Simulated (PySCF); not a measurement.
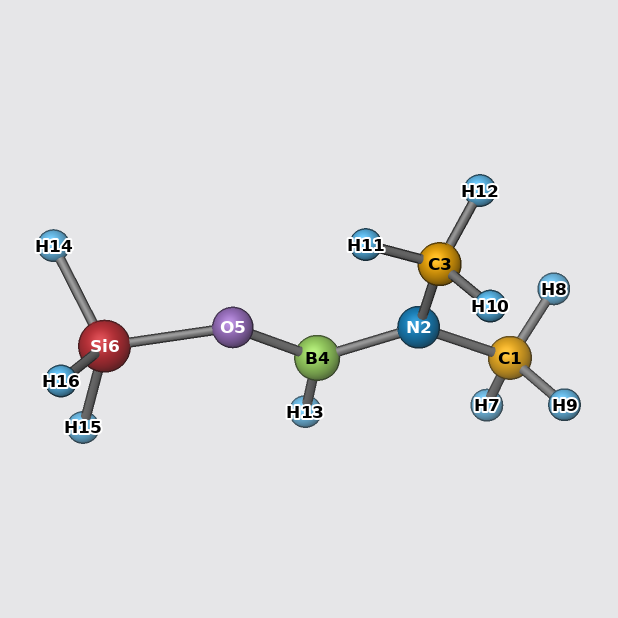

The geometry was computed by an optimisation with PBE0-D3(BJ)/def2-SVP. No frequency run is at hand to confirm it as a minimum. Properties computed with B3LYP/pcJ-1 indirect spin-spin coupling, non-relativistic, gas phase (PySCF 2.14.0). Isotopes: 11B, 13C, 1H, 15N, 17O, 29Si.

Give the spin–spin coupling constants of these pairs, with the number of bonds between them: C1/N2, Si6/H14, N2/H9, N2/H13, B4/H11, B4/H9.

| pair | bonds apart | J (Hz) |
| --- | --- | --- |
| C1, N2 | 1 | −12.5 |
| Si6, H14 | 1 | −239.2 |
| N2, H9 | 2 | 0.5 |
| N2, H13 | 2 | −9.3 |
| B4, H11 | 3 | 2.8 |
| B4, H9 | 3 | 2.8 |

Time and hardware: the B3LYP/pcJ-1 indirect spin-spin coupling run behind this (16 atoms in its input) took 79 s on one thread of Arm Neoverse V2, with a peak memory of 1.1 GiB. The host was shared, so the time is rough.
